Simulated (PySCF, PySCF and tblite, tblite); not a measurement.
# nido-2,3-C2B4H8 (Et for H, site b on B) (C₄H₁₂B₄): a path driven as a shift of bonds, and NMR exchange, part 2 of 2

PySCF and tblite. Atoms count from 0.

### Step 10. Shieldings, saddle of leg 1: PBE0/pcSseg-1

What the job is given:

```
{"job": {"kind": "nmr", "xc": "PBE0", "basis": "pcSseg-1", "pop": false}, "charge": 0, "multiplicity": 1}
C     -0.999225    -2.022041     0.046539
B     -2.325742    -1.223290    -0.111505
B      0.620924    -0.588492    -1.203043
B      0.399801     0.184365     0.406854
B      0.420493    -1.386903     0.659236
C      0.050631    -1.955560    -0.969681
H     -1.209593    -3.051843     0.350395
H     -2.579755    -0.259310     0.504424
H      1.472635    -0.286016    -1.946309
C      0.664433     1.597755     1.057695
C      0.920985     2.746499     0.074278
H      1.508559     1.538997     1.751263
H     -0.195886     1.868130     1.680678
H      1.112004     3.679305     0.603206
H      1.785459     2.528411    -0.549548
H      0.062009     2.899290    -0.577602
H      1.138189    -2.095602     1.263860
H      0.457402    -2.884972    -1.348205
H     -3.132931    -1.633826    -0.860256
H     -0.170390     0.345105    -0.832279
```

Log:

```text
coarse grid: 16128 points
cycle   1  E = -258.4917948459  dE =  9.468e-01  |g| = 4.404e-01  |ddm| = 3.912e+00
cycle   2  E = -258.4849450916  dE =  6.850e-03  |g| = 4.865e-01  |ddm| = 1.049e+00
cycle   3  E = -258.5498394373  dE = -6.489e-02  |g| = 9.399e-02  |ddm| = 5.895e-01
cycle   4  E = -258.5518380173  dE = -1.999e-03  |g| = 4.322e-02  |ddm| = 1.421e-01
cycle   5  E = -258.5523791635  dE = -5.411e-04  |g| = 9.809e-03  |ddm| = 5.900e-02
cycle   6  E = -258.5524056872  dE = -2.652e-05  |g| = 3.614e-03  |ddm| = 1.461e-02
cycle   7  E = -258.5524093263  dE = -3.639e-06  |g| = 7.278e-04  |ddm| = 4.520e-03
final grid: 154128 points
cycle   8  E = -258.5921832612  dE = -5.640e-05  |g| = 8.927e-03  |ddm| = 4.409e-02
cycle   9  E = -258.5921724593  dE =  1.080e-05  |g| = 1.111e-02  |ddm| = 1.946e-02
cycle  10  E = -258.5922046557  dE = -3.220e-05  |g| = 1.833e-03  |ddm| = 1.105e-02
cycle  11  E = -258.5922056424  dE = -9.867e-07  |g| = 3.508e-04  |ddm| = 2.391e-03
cycle  12  E = -258.5922056796  dE = -3.719e-08  |g| = 6.370e-05  |ddm| = 4.838e-04
cycle  13  E = -258.5922056807  dE = -1.120e-09  |g| = 2.224e-05  |ddm| = 9.242e-05
cycle  14  E = -258.5922056808  dE = -1.396e-10  |g| = 6.346e-06  |ddm| = 3.082e-05
converged SCF energy = -258.5922056808

GIAO shielding tensors (ppm)
atom      isotropic    diamagn.    paramagn.     s11        s22        s33       span
  0 C      108.588     257.616    -149.029     48.540    119.496    157.727    109.187
  1 B        7.850     192.037    -184.186    -51.833    -40.193    115.577    167.411
  2 B       89.193     197.735    -108.541     48.700    104.247    114.633     65.933
  3 B       10.383     198.438    -188.055   -123.714     45.572    109.290    233.004
  4 B      133.776     196.440     -62.664     84.995    145.437    170.896     85.902
  5 C       56.924     261.183    -204.259    -76.477     63.592    183.656    260.133
  6 H       28.263      29.740      -1.477     22.848     26.182     35.758     12.910
  7 H       24.371      30.652      -6.281     17.571     25.471     30.072     12.501
  8 H       27.397      30.767      -3.370     25.215     27.204     29.771      4.556
  9 C      165.165     251.493     -86.328    140.520    173.746    181.228     40.708
 10 C      173.038     246.603     -73.565    157.169    174.847    187.100     29.931
 11 H       29.272      30.965      -1.693     25.130     29.031     33.656      8.526
 12 H       30.193      31.462      -1.270     25.092     29.676     35.810     10.719
 13 H       30.511      27.319       3.191     25.344     28.240     37.948     12.604
 14 H       30.542      29.696       0.845     26.526     29.174     35.925      9.399
 15 H       30.866      30.390       0.476     26.825     29.227     36.544      9.719
 16 H       30.763      31.228      -0.465     26.745     28.497     37.047     10.303
 17 H       25.788      31.770      -5.982     21.790     25.574     29.999      8.209
 18 H       23.622      29.731      -6.109     17.276     25.608     27.982     10.706
 19 H       28.109      35.671      -7.563     16.536     32.044     35.746     19.210
```

Run time: 38 s. Hardware: 1 thread of Arm Neoverse V1, shared host; peak memory 0.99 GiB.

Key values: HOMO -7.03 eV, LUMO -2.05 eV; dipole 0.76 D.

The fields below are evaluated on a grid from the run's orbitals.

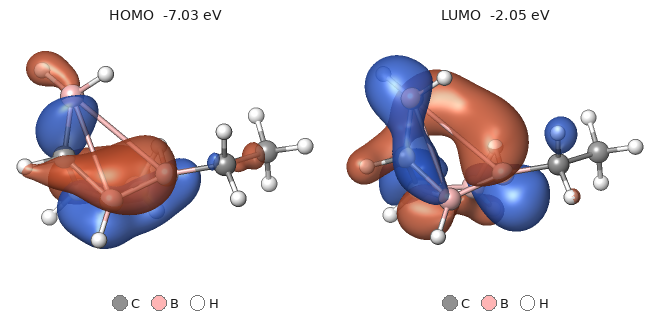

PBE0/pcSseg-1 orbitals near the gap, drawn at the value that encloses 70 % of each; the two colours are the two signs.

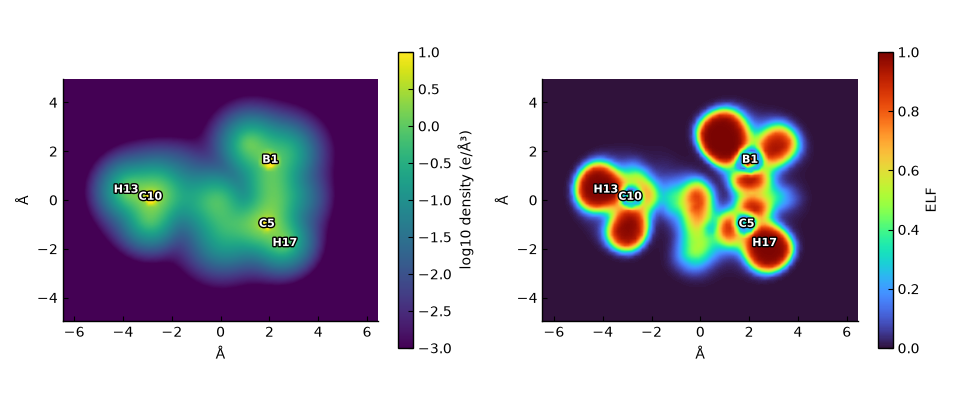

Density (left) and ELF (right) in a plane through or near 5 of the atoms.

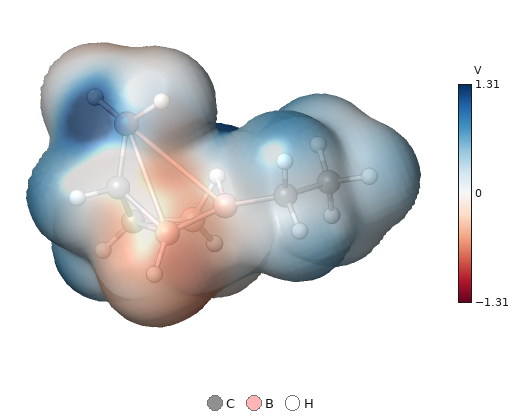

The potential that a unit positive charge feels on the 0.002 e/bohr³ surface, from -0.62 to 1.31 V.

### Step 11. Kinetics and line shapes

What the job is given:

```
{"job": {"charge": 0, "mult": 1, "kind": "path", "motion": "shift", "what": "exchange of bridging and terminal hydrogen", "atoms": [18, 7, 1, 3], "drives": [{"terms": [["d", [18, 3], 1], ["d", [7, 3], -1]], "neg": true, "n": 14}], "study": "path", "level": {"kind": "nmr", "xc": "PBE0", "basis": "pcSseg-1"}, "fields": [100, 250, 270], "first": 3, "seed": 47, "refine": {"xc": "B3LYP", "basis": "def2-SVP"}}, "charge": 0, "multiplicity": 1}
C     -1.196581    -2.081998    -0.305247
B     -1.465590    -0.769939     0.402468
B      0.945873    -0.988745    -1.002940
B      0.073202     0.171357     0.108064
B      0.204781    -1.470800     0.589190
C      0.027016    -2.192923    -1.018429
H     -1.760654    -2.991270    -0.130031
H     -2.309664    -0.607718     1.198678
H      2.064520    -1.004560    -1.350870
C      0.592148     1.532890     0.785167
C      0.242660     2.797179    -0.010318
H      1.677173     1.504376     0.912831
H      0.175572     1.641220     1.789660
H      0.615905     3.690094     0.488780
H      0.682868     2.762153    -1.006150
H     -0.836360     2.901011    -0.118334
H      0.670791    -2.062555     1.481475
H      0.329066    -3.180582    -1.348354
H     -1.231937     0.289110    -0.269009
H      0.394857     0.141557    -1.217277
```

Log:

```text
stationary points (kcal/mol above the start)
  n  kind          group   xTB      DFT    lowest mode
  0  minimum      Cs       0.00     0.00      47.9
  1  saddle       C1      19.90    61.93    -301.8
  2  minimum      Cs       0.00     0.00      47.7

GFN2-xTB energies: T/K, barrier G, reaction G (kcal/mol), k forward, k back (1/s)
 150.00    17.83    -0.01    1.3e-13   1.27e-13
 200.00    17.66    -0.01   8.31e-07   8.14e-07
 250.00    17.48    -0.01     0.0109     0.0107
 298.15    17.30    -0.01       5.16       5.08
 350.00    17.11    -0.01        605        597
 400.00    16.93    -0.01   1.88e+04   1.86e+04
 500.00    16.58    -0.01   2.36e+06   2.34e+06

PBE0/pcSseg-1 + D3(BJ) energies: T/K, barrier G, reaction G (kcal/mol), k forward, k back (1/s)
 150.00    59.86    -0.01   7.61e-75   7.42e-75
 200.00    59.69    -0.01   9.87e-53   9.67e-53
 250.00    59.51    -0.01   1.98e-39   1.94e-39
 298.15    59.33    -0.01   8.05e-31   7.93e-31
 350.00    59.14    -0.01   3.46e-24   3.41e-24
 400.00    58.95    -0.01   2.05e-19   2.03e-19
 500.00    58.61    -0.01   1.01e-12   9.96e-13
```

Barriers by level (kcal/mol; entropies in cal/(mol K)). Zero-point and thermal terms come from xTB in every row. ΔG‡ leaves symmetry out; the rate counts equivalent paths (a factor of 4); effective ΔG‡, where given, is the barrier that would give that rate by Eyring's equation alone:

| level | ΔE‡ | with zero-point | ΔH‡ | ΔS‡ | ΔG‡ (298 K) | ΔE of reaction | k at 298 K (1/s) | effective ΔG‡ |
| --- | --- | --- | --- | --- | --- | --- | --- | --- |
| GFN2-xTB | 19.90 | 18.13 | 18.67 | 4.6 | 17.30 | 0.00 | 5.2 | 16.48 |
| PBE0/pcSseg-1 + D3(BJ) | 61.93 | 60.16 | 60.70 | 4.6 | 59.33 | 0.00 | 8.1e-31 | 58.51 |

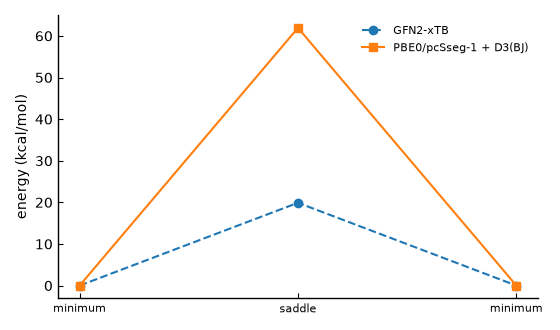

The xTB stationary points, at both levels.

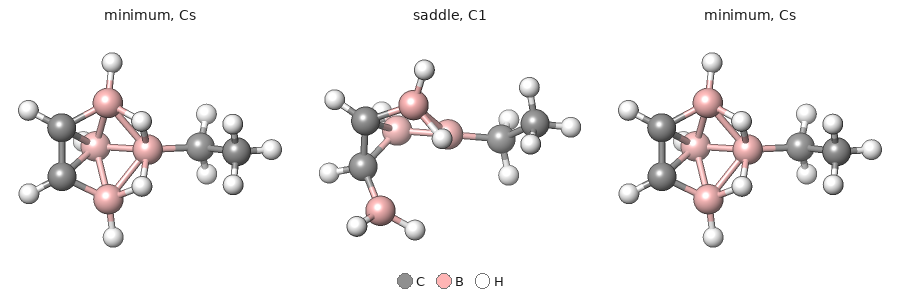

The stationary points in order.

Sites that the driver pairs across this motion, and where their lines would merge (no couplings; faster rotations or exchange between molecules can average them sooner):

```
nucleus          sites: shielding (ppm)  proton frequency (MHz)  spread (Hz)  coalescence (K)  lines at 298 K
     1H  H7, H8: 27.91; H18, H19: 33.95                     100          605        above 800               2
     1H  H7, H8: 27.91; H18, H19: 33.95                     250         1512        above 800               2
     1H  H7, H8: 27.91; H18, H19: 33.95                     270         1632        above 800               2
```

### Step 12. Nudged elastic band, band settings drawn wide

What the job is given:

```
{"job": {"images": 11, "spring": 3.0, "start": "scan", "climb": false, "fmax": 0.03, "method": "GFN1-xTB", "steps": 200, "xc": "GFN1-xTB", "basis": "xTB", "kind": "neb"}, "charge": 0, "multiplicity": 1}
C     -1.200226    -2.076292    -0.315602
B     -1.472409    -0.759316     0.381436
B      0.957517    -0.997899    -0.989068
B      0.076399     0.172217     0.103955
B      0.191913    -1.467917     0.595283
C      0.032974    -2.197686    -1.010438
H     -1.771558    -2.981523    -0.143571
H     -2.327198    -0.588002     1.164274
H      2.080955    -1.020613    -1.320977
C      0.594141     1.533037     0.783370
C      0.224813     2.800033     0.001254
H      1.681055     1.511628     0.896303
H      0.190296     1.631434     1.794180
H      0.597698     3.692270     0.501886
H      0.651979     2.775417    -1.000604
H     -0.856310     2.895772    -0.091921
H      0.642918    -2.056808     1.497076
H      0.334659    -3.188830    -1.330101
H     -1.223302     0.295264    -0.291454
H      0.415359     0.134506    -1.216777
```

Log:

```text
image   E - E0 / eV
  0       0.0000
  1       0.0601
  2       0.3169
  3       0.4815
  4       0.6689
  5       0.7101
  6       0.5899
  7       0.4215
  8       0.2806
  9       0.0484
 10       0.0004
```

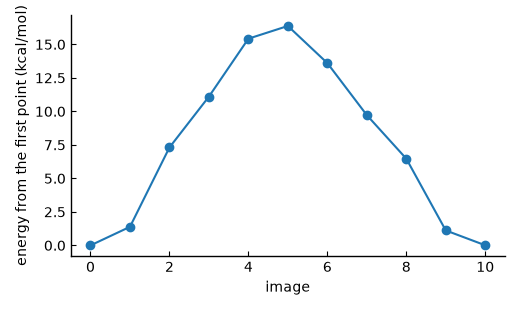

Energy along the band.

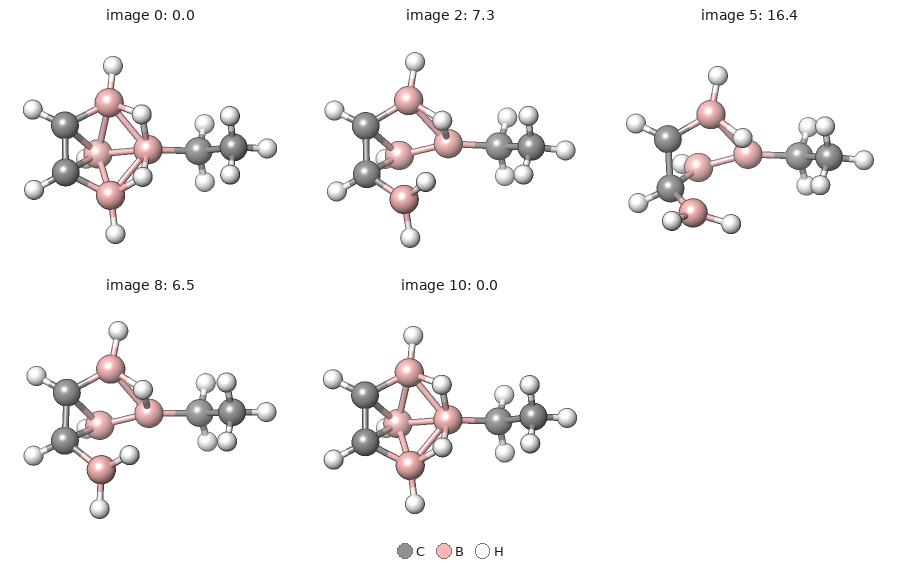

Images along the band, with energies in kcal/mol.

### Step 13. Summary of results

What follows sums up all 2 parts.

| quantity | value |
| --- | --- |
| barrier (PBE0/pcSseg-1 + D3(BJ)) | ΔE‡ 61.9, ΔG‡(298 K) 59.3 kcal/mol |
| barrier (GFN2-xTB) | ΔE‡ 19.9 kcal/mol |
| rate at 298 K | 8.1e-31 s⁻¹ |
| end of the path | the start, renumbered or mirrored |
| stages that failed or stayed incomplete | 1 |

The barrier is 61.9 kcal/mol at the DFT level (xTB: 19.9); with thermal terms and the count of paths the DFT value gives a rate of 8.1e-31 s⁻¹ at 298 K. An error of 1.4 kcal/mol changes that rate tenfold. The DFT refinement failed, so xTB geometries stand.
